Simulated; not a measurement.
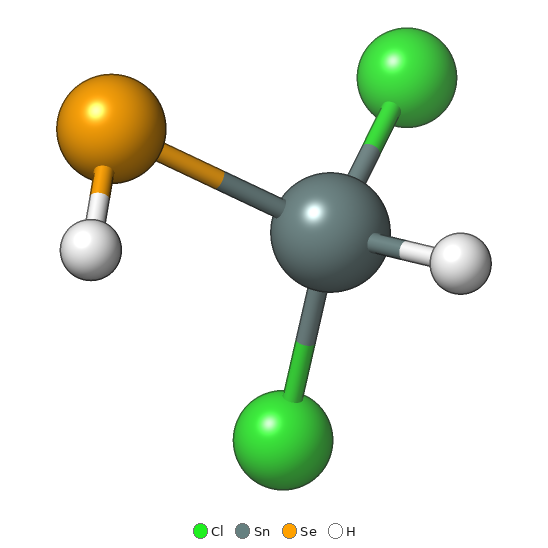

The picture shows a molecular structure as a ball-and-stick model.

The geometry was computed by an optimisation with PBE0-D4/def2-TZVP.

Describe the molecule.

The molecule is Cl2H2SeSn. SMILES: `[Cl][SnH]([Cl])[SeH]`. The point group is C1. Coordination: 1 Sn tetrahedral; 1 Se bent.

The parts below concern this one geometry. Atoms keep their numbers from picture to picture.

### Vibrations

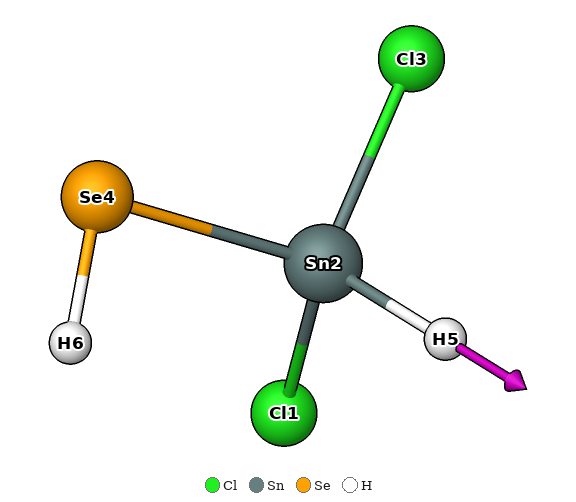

The arrows show one normal mode. Harmonic vibrations computed with RKS PBE0-D4/def2-TZVP, core potentials on Sn at a stationary point of the same level.

> Describe the motion.

Mostly Sn–H stretching.

> Estimate its harmonic wavenumber.

1968 cm⁻¹; it is mode 11 of 12 counted from the lowest.

### Dipole moment

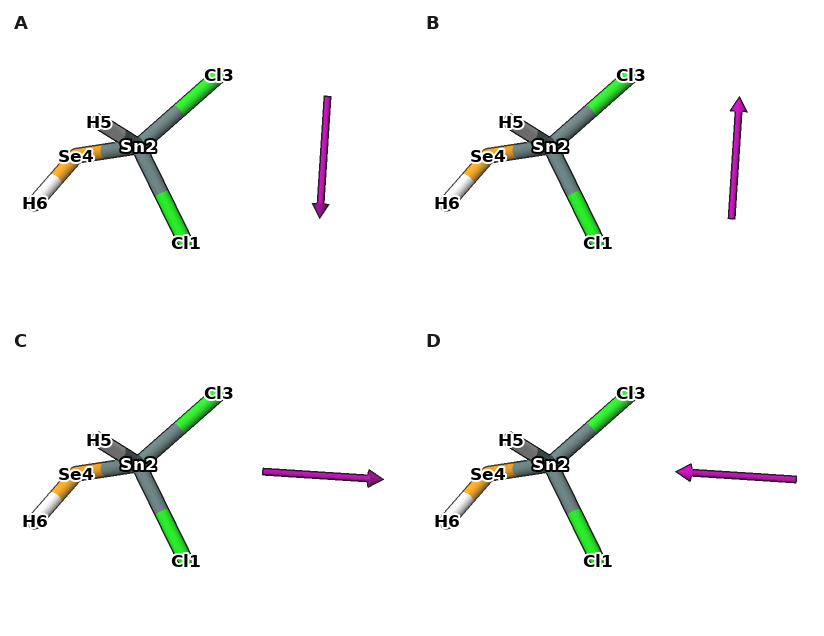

The same molecule four times, each with an arrow. Level of theory: RKS ωB97M-V/def2-TZVPP, core potentials on Sn.

> Which arrow points along the dipole moment, from the negative to the positive end?

D. The dipole moment is 2.50 D; it points from the side of Cl3 to the side of H6 (the outermost atoms at the two ends).

### Levels of theory compared

Program: an electronic-structure code.

At this fixed geometry, give HOMO–LUMO gap (eV) at these levels: B97M-V/def2-TZVPP; BHLYP-D4/def2-TZVPP; CAM-B3LYP-D4/def2-TZVPP; PBE-D4/def2-TZVPP; PBE0-D4/def2-SVP; PBE0-D4/def2-TZVPP; SPW92 (LDA)/def2-TZVPP; r2SCAN-D4/def2-TZVPP; r2SCAN0-D4/def2-TZVPP; revPBE-D4/def2-TZVPP.

```json
{"level": "B97M-V/def2-TZVPP", "HOMO–LUMO gap (eV)": "4.26"}
{"level": "BHLYP-D4/def2-TZVPP", "HOMO–LUMO gap (eV)": "7.60"}
{"level": "CAM-B3LYP-D4/def2-TZVPP", "HOMO–LUMO gap (eV)": "7.91"}
{"level": "PBE-D4/def2-TZVPP", "HOMO–LUMO gap (eV)": "3.59"}
{"level": "PBE0-D4/def2-SVP", "HOMO–LUMO gap (eV)": "5.71"}
{"level": "PBE0-D4/def2-TZVPP", "HOMO–LUMO gap (eV)": "5.65"}
{"level": "SPW92 (LDA)/def2-TZVPP", "HOMO–LUMO gap (eV)": "3.47"}
{"level": "r2SCAN-D4/def2-TZVPP", "HOMO–LUMO gap (eV)": "4.07"}
{"level": "r2SCAN0-D4/def2-TZVPP", "HOMO–LUMO gap (eV)": "5.94"}
{"level": "revPBE-D4/def2-TZVPP", "HOMO–LUMO gap (eV)": "3.63"}
```

Timing: 13 timed runs behind this (inputs of 6 atoms) took 1.1 to 88 s of wall time each (median 3.2 s), on 4 threads (processor not recorded). For example: PBE0-D4/def2-SVP single point, 1.2 s; PBE-D4/def2-TZVPP single point, 1.8 s; BHLYP-D4/def2-TZVPP single point, 2.8 s; r2SCAN0-D4/def2-TZVPP single point, 4.1 s; wB97M-V/def2-TZVPP single point, 8.5 s; PBE0-D4/def2-TZVP vibrational analysis, 88 s. This isn't a like-for-like benchmark. The program was a development build.
